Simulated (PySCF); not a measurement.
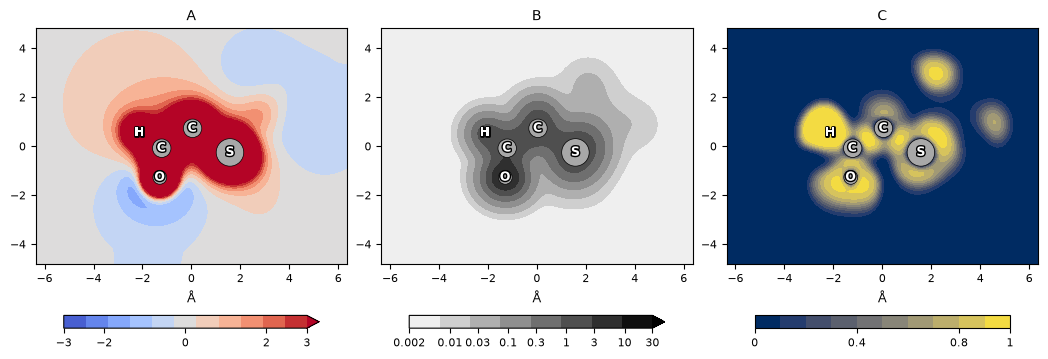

C₄H₉AlOS: 3 fields on the plane of atoms O1, C2 and C3, with unlabelled colour scales. Grey discs cover the atomic cores.

Geometry: GFN2-xTB.

Level of theory: PySCF 2.14.0, PBE0/pcSseg-1, SCF density, gas phase, non-relativistic.

> Match the panels to the quantities (electron density, electron localisation function and electrostatic potential).

Panel A: electrostatic potential (strongly positive close to the atoms, with negative regions outside electron-rich atoms). Panel B: electron density. Panel C: electron localisation function. From the grid: C–O (1.19 Å): the density is about 3.4 e/Å³ at the midpoint; the ELF peaks at about 0.85 between the atoms: a short, multiple covalent bond. C–C (1.50 Å): ρ at the midpoint is about 1.8 e/Å³; the ELF peaks at about 0.95 between the atoms: a covalent bond.

Time and hardware: the PBE0/pcSseg-1 NMR shielding run behind this (16 atoms in its input) took 61 s of wall time on one thread of Arm Neoverse N1, with a peak memory of 0.81 GiB. The host was shared with other jobs.
